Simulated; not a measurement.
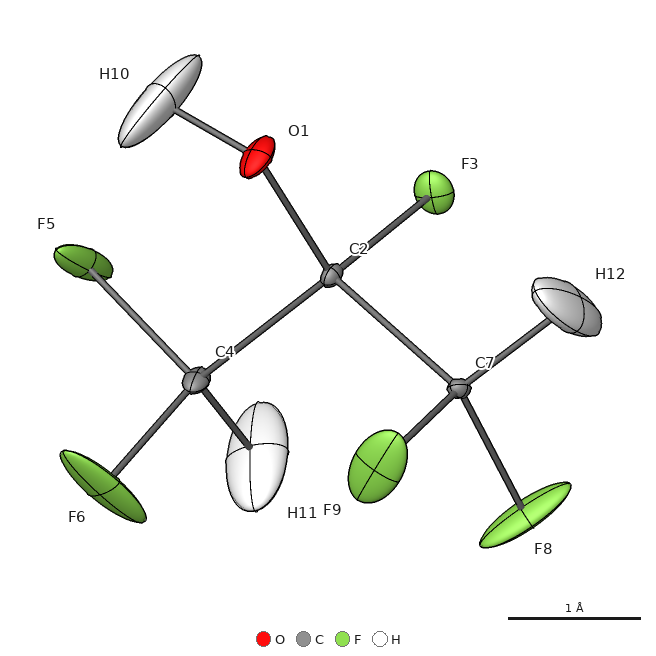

Displacement ellipsoids at the 50 % level, from the internal vibrations of the free molecule (harmonic, no overall translation or rotation; no half-axis is drawn under 0.075 Å). Vibrations computed with RKS PBE0-D4/def2-TZVP. Temperature: 600 K.

**Which atom has the largest mean-square displacement?**

H11, with U_eq = 0.0518 Å².

**Does H11 move more along its bond or across it?**

Across it: the root-mean-square amplitude is 0.094 Å along the bond and up to 0.348 Å across, since bending and torsion are softer than stretching.

Give the displacement parameters, one line for each set of equivalent atoms.

| atom | U_eq (Å²) | rms amplitudes (Å) |
| --- | --- | --- |
| O1 | 0.0092 | 0.057, 0.087, 0.130 |
| C2 | 0.0032 | 0.041, 0.057, 0.068 |
| F3 | 0.0091 | 0.061, 0.100, 0.116 |
| C4 | 0.0056 | 0.048, 0.065, 0.101 |
| F5 | 0.0220 | 0.059, 0.082, 0.236 |
| F6 | 0.0352 | 0.051, 0.113, 0.301 |
| C7 | 0.0031 | 0.041, 0.056, 0.066 |
| F8 | 0.0283 | 0.052, 0.101, 0.268 |
| F9 | 0.0228 | 0.050, 0.129, 0.222 |
| H10 | 0.0456 | 0.091, 0.175, 0.313 |
| H11 | 0.0518 | 0.089, 0.163, 0.348 |
| H12 | 0.0379 | 0.089, 0.149, 0.289 |

Timing: the PBE0-D4/def2-TZVP vibrational analysis behind this (12 atoms in its input) took 85 s of wall time on one NVIDIA H100 GPU, with 5 threads of AMD EPYC 7R13. The command was `dft run in.yaml --threads 5 --pin off --events-out ev --progress --plain --max-ram 66560MiB --backend cuda --devices 0, --max-vram 37GiB`. The host and GPU were shared with other jobs. The program was a development build.
